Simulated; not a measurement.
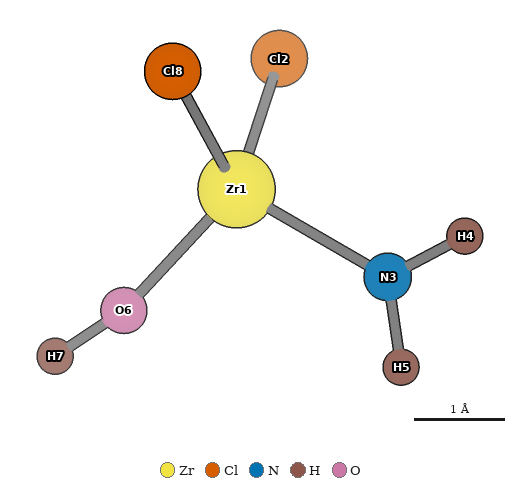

**Figure 1.** The input geometry (ball-and-stick view, seen at an oblique angle; atoms are numbered from 1 in the order of the input). Sticks mark near contacts. Bond lengths as drawn: Cl–Zr 2.39 Å, H–N 1.02 Å, H–O 0.96 Å, N–Zr 2.02 Å and O–Zr 1.91 Å.

ZrNH3Cl2O: molecular dynamics (part 1 of 3)

System: ZrNH3Cl2O.
Method: RKS B3LYP/def2-SVP.

It belongs to a series of runs on one base structure; here: dynamics from the start. Figures and captions count atoms from 1; the log counts them from 0 in places.

**What the program printed**
```
Engine: dft, aarch64-unknown-linux-gnu
Functional definition: B3LYP
  parameter a0 = 0.2
  parameter ax = 0.72
  parameter ac = 0.81
  exchange = (1 - a0 - ax)*slater_x + ax*b88_x + a0*exact_x
  correlation = (1 - ac)*vwn_rpa_c + ac*lyp_c
1157 factors; integrals over basis functions are off by at most 2.2e-4 eV
mean field evaluation 1: about -29896.9337 eV, gradient 8.2e1 eV
mean field evaluation 2: about -29803.6340 eV, gradient 2.2e2 eV
mean field evaluation 4: about -29909.2602 eV, gradient 1.5e1 eV
mean field evaluation 8: about -29909.8306 eV, gradient 5.3e-1 eV
mean field evaluation 16: about -29909.8312 eV, gradient 2.3e-5 eV
mean field -29909.83124977 eV, -1099.1660248172 hartree, gradient 2.3e-5 eV, S^2 0.000000; 0 other end points of the search recorded, 0 dependent functions left out
the calculation of the forces begins
reference -29909.83159867 eV, -1099.1660376391 hartree; 32, 32 occupied and 78, 78 virtual orbitals, 1157 factors
md step     0: t =     0.00 fs  T =   612.5 K (target 700.0 K)  F+E_penalty+E_count = -29909.83124977 eV  E_kin = 0.633374 eV  (28 SCF iters)
these checks for a lower state are left out or cut short: starts, cluster_reference, orbital_swaps, neighbouring_geometries, increment
1157 factors; integrals over basis functions are off by at most 2.4e-4 eV
mean field -29909.82807959 eV, -1099.1659083152 hartree, gradient 1.0e-5 eV, S^2 0.000000; 0 other end points of the search recorded, 0 dependent functions left out
the calculation of the forces begins
reference -29909.82842858 eV, -1099.1659211403 hartree; 32, 32 occupied and 78, 78 virtual orbitals, 1157 factors
md step     1: t =     0.25 fs  T =   589.4 K (target 700.0 K)  F+E_penalty+E_count = -29909.82807959 eV  E_kin = 0.609495 eV  (35 SCF iters)
[... from here on the SCF iterations and repeated set-up lines of each step are left out, up to the last step ...]
md step     2: t =     0.50 fs  T =   490.3 K (target 700.0 K)  F+E_penalty+E_count = -29909.81947995 eV  E_kin = 0.506974 eV  (35 SCF iters)
md step     3: t =     0.75 fs  T =   523.1 K (target 700.0 K)  F+E_penalty+E_count = -29909.80740309 eV  E_kin = 0.540890 eV  (27 SCF iters)
md step     4: t =     1.00 fs  T =   531.4 K (target 700.0 K)  F+E_penalty+E_count = -29909.79378679 eV  E_kin = 0.549557 eV  (26 SCF iters)
md step     5: t =     1.25 fs  T =   500.3 K (target 700.0 K)  F+E_penalty+E_count = -29909.77924109 eV  E_kin = 0.517328 eV  (26 SCF iters)
md step     6: t =     1.50 fs  T =   476.8 K (target 700.0 K)  F+E_penalty+E_count = -29909.76567375 eV  E_kin = 0.493091 eV  (26 SCF iters)
md step     7: t =     1.75 fs  T =   474.9 K (target 700.0 K)  F+E_penalty+E_count = -29909.75493916 eV  E_kin = 0.491059 eV  (26 SCF iters)
md step     8: t =     2.00 fs  T =   408.7 K (target 700.0 K)  F+E_penalty+E_count = -29909.74735531 eV  E_kin = 0.422628 eV  (26 SCF iters)
md step     9: t =     2.25 fs  T =   419.9 K (target 700.0 K)  F+E_penalty+E_count = -29909.74321658 eV  E_kin = 0.434205 eV  (25 SCF iters)
md step    10: t =     2.50 fs  T =   459.7 K (target 700.0 K)  F+E_penalty+E_count = -29909.74228300 eV  E_kin = 0.475322 eV  (26 SCF iters)
md step    11: t =     2.75 fs  T =   469.6 K (target 700.0 K)  F+E_penalty+E_count = -29909.74316003 eV  E_kin = 0.485636 eV  (26 SCF iters)
md step    12: t =     3.00 fs  T =   434.2 K (target 700.0 K)  F+E_penalty+E_count = -29909.74537793 eV  E_kin = 0.449035 eV  (26 SCF iters)
md step    13: t =     3.25 fs  T =   392.7 K (target 700.0 K)  F+E_penalty+E_count = -29909.75177301 eV  E_kin = 0.406049 eV  (27 SCF iters)
md step    14: t =     3.50 fs  T =   396.9 K (target 700.0 K)  F+E_penalty+E_count = -29909.76217982 eV  E_kin = 0.410455 eV  (27 SCF iters)
md step    15: t =     3.75 fs  T =   388.9 K (target 700.0 K)  F+E_penalty+E_count = -29909.77121792 eV  E_kin = 0.402186 eV  (27 SCF iters)
md step    16: t =     4.00 fs  T =   493.4 K (target 700.0 K)  F+E_penalty+E_count = -29909.77845425 eV  E_kin = 0.510181 eV  (25 SCF iters)
md step    17: t =     4.25 fs  T =   464.5 K (target 700.0 K)  F+E_penalty+E_count = -29909.78384687 eV  E_kin = 0.480371 eV  (26 SCF iters)
md step    18: t =     4.50 fs  T =   494.3 K (target 700.0 K)  F+E_penalty+E_count = -29909.78679113 eV  E_kin = 0.511189 eV  (27 SCF iters)
md step    19: t =     4.75 fs  T =   540.2 K (target 700.0 K)  F+E_penalty+E_count = -29909.78494082 eV  E_kin = 0.558642 eV  (34 SCF iters)
md step    20: t =     5.00 fs  T =   560.4 K (target 700.0 K)  F+E_penalty+E_count = -29909.77762917 eV  E_kin = 0.579492 eV  (29 SCF iters)
md step    21: t =     5.25 fs  T =   557.9 K (target 700.0 K)  F+E_penalty+E_count = -29909.76631515 eV  E_kin = 0.576962 eV  (27 SCF iters)
md step    22: t =     5.50 fs  T =   532.2 K (target 700.0 K)  F+E_penalty+E_count = -29909.75119438 eV  E_kin = 0.550357 eV  (27 SCF iters)
md step    23: t =     5.75 fs  T =   486.2 K (target 700.0 K)  F+E_penalty+E_count = -29909.73575474 eV  E_kin = 0.502794 eV  (27 SCF iters)
md step    24: t =     6.00 fs  T =   445.0 K (target 700.0 K)  F+E_penalty+E_count = -29909.72451039 eV  E_kin = 0.460151 eV  (26 SCF iters)
md step    25: t =     6.25 fs  T =   463.8 K (target 700.0 K)  F+E_penalty+E_count = -29909.71941346 eV  E_kin = 0.479615 eV  (26 SCF iters)
md step    26: t =     6.50 fs  T =   433.2 K (target 700.0 K)  F+E_penalty+E_count = -29909.72010789 eV  E_kin = 0.448006 eV  (26 SCF iters)
md step    27: t =     6.75 fs  T =   419.9 K (target 700.0 K)  F+E_penalty+E_count = -29909.72388336 eV  E_kin = 0.434213 eV  (26 SCF iters)
md step    28: t =     7.00 fs  T =   406.1 K (target 700.0 K)  F+E_penalty+E_count = -29909.72804511 eV  E_kin = 0.419920 eV  (27 SCF iters)
md step    29: t =     7.25 fs  T =   381.2 K (target 700.0 K)  F+E_penalty+E_count = -29909.73199327 eV  E_kin = 0.394150 eV  (27 SCF iters)
md step    30: t =     7.50 fs  T =   385.9 K (target 700.0 K)  F+E_penalty+E_count = -29909.73541371 eV  E_kin = 0.399034 eV  (27 SCF iters)
md step    31: t =     7.75 fs  T =   394.4 K (target 700.0 K)  F+E_penalty+E_count = -29909.73754852 eV  E_kin = 0.407800 eV  (27 SCF iters)
md step    32: t =     8.00 fs  T =   414.1 K (target 700.0 K)  F+E_penalty+E_count = -29909.73778494 eV  E_kin = 0.428184 eV  (27 SCF iters)
md step    33: t =     8.25 fs  T =   417.8 K (target 700.0 K)  F+E_penalty+E_count = -29909.73675559 eV  E_kin = 0.432028 eV  (27 SCF iters)
md step    34: t =     8.50 fs  T =   409.6 K (target 700.0 K)  F+E_penalty+E_count = -29909.73332506 eV  E_kin = 0.423573 eV  (27 SCF iters)
md step    35: t =     8.75 fs  T =   423.9 K (target 700.0 K)  F+E_penalty+E_count = -29909.72710366 eV  E_kin = 0.438336 eV  (27 SCF iters)
md step    36: t =     9.00 fs  T =   456.2 K (target 700.0 K)  F+E_penalty+E_count = -29909.71823380 eV  E_kin = 0.471714 eV  (27 SCF iters)
md step    37: t =     9.25 fs  T =   453.0 K (target 700.0 K)  F+E_penalty+E_count = -29909.70505221 eV  E_kin = 0.468389 eV  (26 SCF iters)
md step    38: t =     9.50 fs  T =   479.3 K (target 700.0 K)  F+E_penalty+E_count = -29909.68747163 eV  E_kin = 0.495674 eV  (26 SCF iters)
md step    39: t =     9.75 fs  T =   519.4 K (target 700.0 K)  F+E_penalty+E_count = -29909.66682676 eV  E_kin = 0.537123 eV  (27 SCF iters)
md step    40: t =    10.00 fs  T =   546.8 K (target 700.0 K)  F+E_penalty+E_count = -29909.64334802 eV  E_kin = 0.565457 eV  (26 SCF iters)
md step    41: t =    10.25 fs  T =   510.4 K (target 700.0 K)  F+E_penalty+E_count = -29909.61916891 eV  E_kin = 0.527812 eV  (27 SCF iters)
md step    42: t =    10.50 fs  T =   468.2 K (target 700.0 K)  F+E_penalty+E_count = -29909.59867853 eV  E_kin = 0.484143 eV  (29 SCF iters)
md step    43: t =    10.75 fs  T =   505.4 K (target 700.0 K)  F+E_penalty+E_count = -29909.58394363 eV  E_kin = 0.522585 eV  (26 SCF iters)
md step    44: t =    11.00 fs  T =   493.4 K (target 700.0 K)  F+E_penalty+E_count = -29909.57431057 eV  E_kin = 0.510209 eV  (26 SCF iters)
md step    45: t =    11.25 fs  T =   504.1 K (target 700.0 K)  F+E_penalty+E_count = -29909.56884201 eV  E_kin = 0.521237 eV  (26 SCF iters)
md step    46: t =    11.50 fs  T =   554.2 K (target 700.0 K)  F+E_penalty+E_count = -29909.56872840 eV  E_kin = 0.573087 eV  (27 SCF iters)
md step    47: t =    11.75 fs  T =   567.7 K (target 700.0 K)  F+E_penalty+E_count = -29909.57240741 eV  E_kin = 0.587045 eV  (26 SCF iters)
md step    48: t =    12.00 fs  T =   505.5 K (target 700.0 K)  F+E_penalty+E_count = -29909.57787986 eV  E_kin = 0.522737 eV  (26 SCF iters)
md step    49: t =    12.25 fs  T =   454.5 K (target 700.0 K)  F+E_penalty+E_count = -29909.58500576 eV  E_kin = 0.469991 eV  (26 SCF iters)
md step    50: t =    12.50 fs  T =   468.3 K (target 700.0 K)  F+E_penalty+E_count = -29909.59608145 eV  E_kin = 0.484309 eV  (27 SCF iters)
md step    51: t =    12.75 fs  T =   473.9 K (target 700.0 K)  F+E_penalty+E_count = -29909.61222157 eV  E_kin = 0.490089 eV  (27 SCF iters)
md step    52: t =    13.00 fs  T =   484.9 K (target 700.0 K)  F+E_penalty+E_count = -29909.62891140 eV  E_kin = 0.501457 eV  (27 SCF iters)
md step    53: t =    13.25 fs  T =   427.4 K (target 700.0 K)  F+E_penalty+E_count = -29909.64378910 eV  E_kin = 0.441957 eV  (27 SCF iters)
md step    54: t =    13.50 fs  T =   466.1 K (target 700.0 K)  F+E_penalty+E_count = -29909.65722677 eV  E_kin = 0.481993 eV  (27 SCF iters)
md step    55: t =    13.75 fs  T =   462.9 K (target 700.0 K)  F+E_penalty+E_count = -29909.66772271 eV  E_kin = 0.478649 eV  (27 SCF iters)
md step    56: t =    14.00 fs  T =   469.9 K (target 700.0 K)  F+E_penalty+E_count = -29909.67334517 eV  E_kin = 0.485963 eV  (27 SCF iters)
md step    57: t =    14.25 fs  T =   553.5 K (target 700.0 K)  F+E_penalty+E_count = -29909.67308859 eV  E_kin = 0.572363 eV  (28 SCF iters)
md step    58: t =    14.50 fs  T =   567.3 K (target 700.0 K)  F+E_penalty+E_count = -29909.66606066 eV  E_kin = 0.586640 eV  (28 SCF iters)
md step    59: t =    14.75 fs  T =   533.2 K (target 700.0 K)  F+E_penalty+E_count = -29909.65234957 eV  E_kin = 0.551337 eV  (28 SCF iters)
md step    60: t =    15.00 fs  T =   517.1 K (target 700.0 K)  F+E_penalty+E_count = -29909.63118385 eV  E_kin = 0.534762 eV  (28 SCF iters)
md step    61: t =    15.25 fs  T =   415.8 K (target 700.0 K)  F+E_penalty+E_count = -29909.60600601 eV  E_kin = 0.429987 eV  (28 SCF iters)
md step    62: t =    15.50 fs  T =   396.5 K (target 700.0 K)  F+E_penalty+E_count = -29909.58215787 eV  E_kin = 0.409969 eV  (27 SCF iters)
md step    63: t =    15.75 fs  T =   378.2 K (target 698.2 K)  F+E_penalty+E_count = -29909.56035516 eV  E_kin = 0.391071 eV  (27 SCF iters)
md step    64: t =    16.00 fs  T =   335.0 K (target 694.5 K)  F+E_penalty+E_count = -29909.54440020 eV  E_kin = 0.346370 eV  (29 SCF iters)
md step    65: t =    16.25 fs  T =   357.4 K (target 690.8 K)  F+E_penalty+E_count = -29909.53594038 eV  E_kin = 0.369542 eV  (26 SCF iters)
md step    66: t =    16.50 fs  T =   386.9 K (target 687.2 K)  F+E_penalty+E_count = -29909.53245050 eV  E_kin = 0.400038 eV  (26 SCF iters)
md step    67: t =    16.75 fs  T =   478.7 K (target 683.5 K)  F+E_penalty+E_count = -29909.53393586 eV  E_kin = 0.495016 eV  (26 SCF iters)
md step    68: t =    17.00 fs  T =   474.4 K (target 679.8 K)  F+E_penalty+E_count = -29909.54095089 eV  E_kin = 0.490559 eV  (26 SCF iters)
md step    69: t =    17.25 fs  T =   455.0 K (target 676.1 K)  F+E_penalty+E_count = -29909.55091768 eV  E_kin = 0.470479 eV  (27 SCF iters)
md step    70: t =    17.50 fs  T =   504.1 K (target 672.5 K)  F+E_penalty+E_count = -29909.56197728 eV  E_kin = 0.521229 eV  (27 SCF iters)
md step    71: t =    17.75 fs  T =   530.1 K (target 668.8 K)  F+E_penalty+E_count = -29909.57381069 eV  E_kin = 0.548187 eV  (27 SCF iters)
md step    72: t =    18.00 fs  T =   582.0 K (target 665.1 K)  F+E_penalty+E_count = -29909.58779112 eV  E_kin = 0.601820 eV  (27 SCF iters)
md step    73: t =    18.25 fs  T =   532.8 K (target 661.5 K)  F+E_penalty+E_count = -29909.60237461 eV  E_kin = 0.550913 eV  (35 SCF iters)
md step    74: t =    18.50 fs  T =   560.2 K (target 657.8 K)  F+E_penalty+E_count = -29909.61471207 eV  E_kin = 0.579294 eV  (35 SCF iters)
md step    75: t =    18.75 fs  T =   530.1 K (target 654.1 K)  F+E_penalty+E_count = -29909.62162466 eV  E_kin = 0.548127 eV  (35 SCF iters)
md step    76: t =    19.00 fs  T =   534.3 K (target 650.5 K)  F+E_penalty+E_count = -29909.62156648 eV  E_kin = 0.552472 eV  (34 SCF iters)
md step    77: t =    19.25 fs  T =   551.1 K (target 646.8 K)  F+E_penalty+E_count = -29909.61518030 eV  E_kin = 0.569851 eV  (33 SCF iters)
md step    78: t =    19.50 fs  T =   520.1 K (target 643.1 K)  F+E_penalty+E_count = -29909.60258449 eV  E_kin = 0.537811 eV  (35 SCF iters)
md step    79: t =    19.75 fs  T =   501.9 K (target 639.4 K)  F+E_penalty+E_count = -29909.58521100 eV  E_kin = 0.519041 eV  (35 SCF iters)
md step    80: t =    20.00 fs  T =   489.6 K (target 635.8 K)  F+E_penalty+E_count = -29909.56511485 eV  E_kin = 0.506325 eV  (27 SCF iters)
md step    81: t =    20.25 fs  T =   469.2 K (target 632.1 K)  F+E_penalty+E_count = -29909.54214191 eV  E_kin = 0.485152 eV  (27 SCF iters)
md step    82: t =    20.50 fs  T =   468.8 K (target 628.4 K)  F+E_penalty+E_count = -29909.51765917 eV  E_kin = 0.484753 eV  (27 SCF iters)
md step    83: t =    20.75 fs  T =   461.4 K (target 624.8 K)  F+E_penalty+E_count = -29909.49529545 eV  E_kin = 0.477170 eV  (26 SCF iters)
md step    84: t =    21.00 fs  T =   357.7 K (target 621.1 K)  F+E_penalty+E_count = -29909.47763220 eV  E_kin = 0.369866 eV  (29 SCF iters)
md step    85: t =    21.25 fs  T =   383.4 K (target 617.4 K)  F+E_penalty+E_count = -29909.46516765 eV  E_kin = 0.396503 eV  (26 SCF iters)
md step    86: t =    21.50 fs  T =   370.5 K (target 613.8 K)  F+E_penalty+E_count = -29909.45663826 eV  E_kin = 0.383172 eV  (26 SCF iters)
md step    87: t =    21.75 fs  T =   432.0 K (target 610.1 K)  F+E_penalty+E_count = -29909.45347446 eV  E_kin = 0.446767 eV  (26 SCF iters)
md step    88: t =    22.00 fs  T =   457.0 K (target 606.4 K)  F+E_penalty+E_count = -29909.45339285 eV  E_kin = 0.472553 eV  (27 SCF iters)
md step    89: t =    22.25 fs  T =   458.0 K (target 602.7 K)  F+E_penalty+E_count = -29909.45648940 eV  E_kin = 0.473601 eV  (26 SCF iters)
md step    90: t =    22.50 fs  T =   421.6 K (target 599.1 K)  F+E_penalty+E_count = -29909.46786777 eV  E_kin = 0.435988 eV  (25 SCF iters)
md step    91: t =    22.75 fs  T =   362.9 K (target 595.4 K)  F+E_penalty+E_count = -29909.48342323 eV  E_kin = 0.375268 eV  (27 SCF iters)
md step    92: t =    23.00 fs  T =   437.5 K (target 591.7 K)  F+E_penalty+E_count = -29909.50007343 eV  E_kin = 0.452397 eV  (27 SCF iters)
md step    93: t =    23.25 fs  T =   456.4 K (target 588.1 K)  F+E_penalty+E_count = -29909.51728517 eV  E_kin = 0.471973 eV  (28 SCF iters)
md step    94: t =    23.50 fs  T =   446.8 K (target 584.4 K)  F+E_penalty+E_count = -29909.53558486 eV  E_kin = 0.461977 eV  (28 SCF iters)
md step    95: t =    23.75 fs  T =   510.4 K (target 580.7 K)  F+E_penalty+E_count = -29909.55604017 eV  E_kin = 0.527799 eV  (28 SCF iters)
md step    96: t =    24.00 fs  T =   568.2 K (target 577.0 K)  F+E_penalty+E_count = -29909.57467148 eV  E_kin = 0.587607 eV  (35 SCF iters)
md step    97: t =    24.25 fs  T =   571.6 K (target 573.4 K)  F+E_penalty+E_count = -29909.58813136 eV  E_kin = 0.591116 eV  (35 SCF iters)
md step    98: t =    24.50 fs  T =   577.4 K (target 569.7 K)  F+E_penalty+E_count = -29909.59468066 eV  E_kin = 0.597111 eV  (35 SCF iters)
md step    99: t =    24.75 fs  T =   593.0 K (target 566.0 K)  F+E_penalty+E_count = -29909.59281125 eV  E_kin = 0.613214 eV  (35 SCF iters)
md step   100: t =    25.00 fs  T =   591.2 K (target 562.4 K)  F+E_penalty+E_count = -29909.58182683 eV  E_kin = 0.611319 eV  (35 SCF iters)
md step   101: t =    25.25 fs  T =   553.4 K (target 558.7 K)  F+E_penalty+E_count = -29909.56072033 eV  E_kin = 0.572230 eV  (35 SCF iters)
md step   102: t =    25.50 fs  T =   497.6 K (target 555.0 K)  F+E_penalty+E_count = -29909.53125249 eV  E_kin = 0.514560 eV  (35 SCF iters)
md step   103: t =    25.75 fs  T =   447.8 K (target 551.4 K)  F+E_penalty+E_count = -29909.49978687 eV  E_kin = 0.463105 eV  (35 SCF iters)
md step   104: t =    26.00 fs  T =   409.9 K (target 547.7 K)  F+E_penalty+E_count = -29909.46964082 eV  E_kin = 0.423893 eV  (29 SCF iters)
md step   105: t =    26.25 fs  T =   355.4 K (target 544.0 K)  F+E_penalty+E_count = -29909.44377922 eV  E_kin = 0.367563 eV  (28 SCF iters)
md step   106: t =    26.50 fs  T =   331.3 K (target 540.3 K)  F+E_penalty+E_count = -29909.42551957 eV  E_kin = 0.342547 eV  (27 SCF iters)
md step   107: t =    26.75 fs  T =   341.4 K (target 536.7 K)  F+E_penalty+E_count = -29909.41514300 eV  E_kin = 0.353015 eV  (27 SCF iters)
md step   108: t =    27.00 fs  T =   320.9 K (target 533.0 K)  F+E_penalty+E_count = -29909.41460713 eV  E_kin = 0.331800 eV  (26 SCF iters)
md step   109: t =    27.25 fs  T =   394.7 K (target 529.3 K)  F+E_penalty+E_count = -29909.42709945 eV  E_kin = 0.408189 eV  (27 SCF iters)
md step   110: t =    27.50 fs  T =   425.5 K (target 525.7 K)  F+E_penalty+E_count = -29909.45234745 eV  E_kin = 0.439954 eV  (34 SCF iters)
md step   111: t =    27.75 fs  T =   424.6 K (target 522.0 K)  F+E_penalty+E_count = -29909.48439699 eV  E_kin = 0.439102 eV  (34 SCF iters)
md step   112: t =    28.00 fs  T =   431.1 K (target 518.3 K)  F+E_penalty+E_count = -29909.51651368 eV  E_kin = 0.445769 eV  (35 SCF iters)
md step   113: t =    28.25 fs  T =   434.9 K (target 514.7 K)  F+E_penalty+E_count = -29909.54632693 eV  E_kin = 0.449719 eV  (35 SCF iters)
md step   114: t =    28.50 fs  T =   522.0 K (target 511.0 K)  F+E_penalty+E_count = -29909.57185486 eV  E_kin = 0.539818 eV  (35 SCF iters)
md step   115: t =    28.75 fs  T =   539.7 K (target 507.3 K)  F+E_penalty+E_count = -29909.58826351 eV  E_kin = 0.558105 eV  (35 SCF iters)
md step   116: t =    29.00 fs  T =   543.5 K (target 503.6 K)  F+E_penalty+E_count = -29909.59191916 eV  E_kin = 0.562063 eV  (35 SCF iters)
md step   117: t =    29.25 fs  T =   541.1 K (target 500.0 K)  F+E_penalty+E_count = -29909.58398925 eV  E_kin = 0.559514 eV  (35 SCF iters)
md step   118: t =    29.50 fs  T =   512.2 K (target 496.3 K)  F+E_penalty+E_count = -29909.56852448 eV  E_kin = 0.529702 eV  (35 SCF iters)
md step   119: t =    29.75 fs  T =   515.5 K (target 492.6 K)  F+E_penalty+E_count = -29909.54811354 eV  E_kin = 0.533116 eV  (34 SCF iters)
md step   120: t =    30.00 fs  T =   490.2 K (target 489.0 K)  F+E_penalty+E_count = -29909.52411741 eV  E_kin = 0.506955 eV  (35 SCF iters)
md step   121: t =    30.25 fs  T =   457.3 K (target 485.3 K)  F+E_penalty+E_count = -29909.49845728 eV  E_kin = 0.472926 eV  (35 SCF iters)
md step   122: t =    30.50 fs  T =   498.0 K (target 481.6 K)  F+E_penalty+E_count = -29909.47327383 eV  E_kin = 0.514929 eV  (29 SCF iters)
md step   123: t =    30.75 fs  T =   457.2 K (target 478.0 K)  F+E_penalty+E_count = -29909.45312840 eV  E_kin = 0.472759 eV  (28 SCF iters)
md step   124: t =    31.00 fs  T =   425.4 K (target 474.3 K)  F+E_penalty+E_count = -29909.43943639 eV  E_kin = 0.439850 eV  (27 SCF iters)
md step   125: t =    31.25 fs  T =   417.1 K (target 470.6 K)  F+E_penalty+E_count = -29909.43104356 eV  E_kin = 0.431321 eV  (27 SCF iters)
md step   126: t =    31.50 fs  T =   418.0 K (target 466.9 K)  F+E_penalty+E_count = -29909.42839787 eV  E_kin = 0.432261 eV  (27 SCF iters)
md step   127: t =    31.75 fs  T =   427.8 K (target 463.3 K)  F+E_penalty+E_count = -29909.43280142 eV  E_kin = 0.442355 eV  (27 SCF iters)
md step   128: t =    32.00 fs  T =   420.8 K (target 459.6 K)  F+E_penalty+E_count = -29909.44368785 eV  E_kin = 0.435152 eV  (27 SCF iters)
md step   129: t =    32.25 fs  T =   374.5 K (target 455.9 K)  F+E_penalty+E_count = -29909.45686921 eV  E_kin = 0.387282 eV  (28 SCF iters)
md step   130: t =    32.50 fs  T =   406.7 K (target 452.3 K)  F+E_penalty+E_count = -29909.47169906 eV  E_kin = 0.420573 eV  (28 SCF iters)
md step   131: t =    32.75 fs  T =   423.5 K (target 448.6 K)  F+E_penalty+E_count = -29909.48767184 eV  E_kin = 0.437894 eV  (35 SCF iters)
md step   132: t =    33.00 fs  T =   381.1 K (target 444.9 K)  F+E_penalty+E_count = -29909.50055436 eV  E_kin = 0.394104 eV  (35 SCF iters)
md step   133: t =    33.25 fs  T =   402.7 K (target 441.2 K)  F+E_penalty+E_count = -29909.50897130 eV  E_kin = 0.416432 eV  (35 SCF iters)
```

The B3LYP/def2-SVP dynamics run behind this (8 atoms in its input) took 8.6 min (wall time) on 4 threads of Arm Neoverse V1, with a peak memory of 0.27 GiB. Command: `dft run input.yaml --threads 4 --pin off --max-ram 5120MiB --backend cpu --events-out ev --progress --plain --runs-dir out`. The host was shared, and the program was a development build.
